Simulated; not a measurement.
Single-point calculation of Si4H9

The run: single-point calculation of Si4H9, multiplicity 2. Method and program: PBE0/def2-SVP, UKS, dispersion D4.

The geometry was optimised with PBE0/def2-SVP.

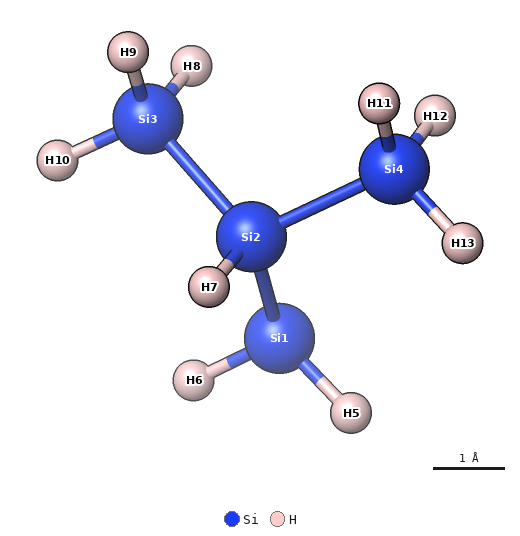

*The structure (ball-and-stick view, seen at a tilt; atoms are numbered from 1 in the order of the input).*

Bond lengths as drawn: H–Si 1.50 Å and Si–Si 2.33 to 2.35 Å.

## Input file
```yaml
crystal:
  periodic: [false, false, false]
  atoms:
    - {symbol: Si, position_ang: [-1.610267, 0.442700, -1.407932]}
    - {symbol: Si, position_ang: [-0.451254, -0.039927, 0.558196]}
    - {symbol: Si, position_ang: [1.121243, 1.662044, 0.940914]}
    - {symbol: Si, position_ang: [0.654536, -2.094980, 0.293822]}
    - {symbol: H, position_ang: [-2.571722, -0.616099, -1.849345]}
    - {symbol: H, position_ang: [-2.267430, 1.787124, -1.438772]}
    - {symbol: H, position_ang: [-1.374112, -0.129021, 1.741171]}
    - {symbol: H, position_ang: [2.080092, 1.718410, -0.205303]}
    - {symbol: H, position_ang: [1.886176, 1.388804, 2.196722]}
    - {symbol: H, position_ang: [0.443316, 2.988984, 1.068089]}
    - {symbol: H, position_ang: [1.409468, -2.441685, 1.537493]}
    - {symbol: H, position_ang: [1.619445, -1.996187, -0.844408]}
    - {symbol: H, position_ang: [-0.323852, -3.188007, 0.002954]}
basis:
  gaussian:
    orbitals: def2-SVP
magnetization:
  spin_polarized: true
  initial_magnetization: 1
hamiltonian:
  xc: {name: PBE0}
  dispersion: d4
```

Machine: 8 threads of Arm Neoverse V2, 24 GiB of memory available, shared host.

Command:
```bash
dft run in.yaml --threads 8 --pin off --max-ram 17400MiB --events-out events.jsonl --progress --plain --runs-dir runs
```

## Log
```
Functional definition: PBE0
  name "PBE0"
  parameter a = 0.25
  parameter kappa = 0.804
  parameter beta = 0.06672455060314922
  exchange = (1 - a)*pbe_x(kappa = kappa, mu = beta*pi^2/3) + a*exact_x
  correlation = pbe_c(beta = beta)
1135 factors; integrals over basis functions are off by at most 1.2e-3 eV
mean field evaluation 1: about -31631.6809 eV, gradient 7.4e0 eV
mean field evaluation 2: about -31632.1220 eV, gradient 2.5e0 eV
mean field evaluation 4: about -31632.1764 eV, gradient 2.4e-1 eV
mean field evaluation 8: about -31632.2099 eV, gradient 9.6e-3 eV
mean field evaluation 16: about -31632.2099 eV, gradient 6.1e-5 eV
mean field -31632.20986697 eV, -1162.4622715291 hartree, gradient 6.1e-5 eV, S^2 0.753863; 0 other end points of the search recorded, 0 dependent functions left out
reference -31632.20990060 eV, -1162.4622727652 hartree; 33, 32 occupied and 84, 85 virtual orbitals, 1135 factors
Total energy: -31632.52911543 eV, -1162.4740036937 hartree
```

## Key numbers

| quantity | value |
| --- | --- |
| outcome | converged |
| total energy | −1162.474004 hartree |
| SCF energy | −1162.462273 hartree |
| dispersion energy | −0.011731 hartree |
| basis functions | 117 |
| ⟨S²⟩ | 0.754 |
| SCF solution under orbital rotations | stable |
| wall time | 1.5 s (CPU time 10 s) |
| peak memory | 0.37 GiB |
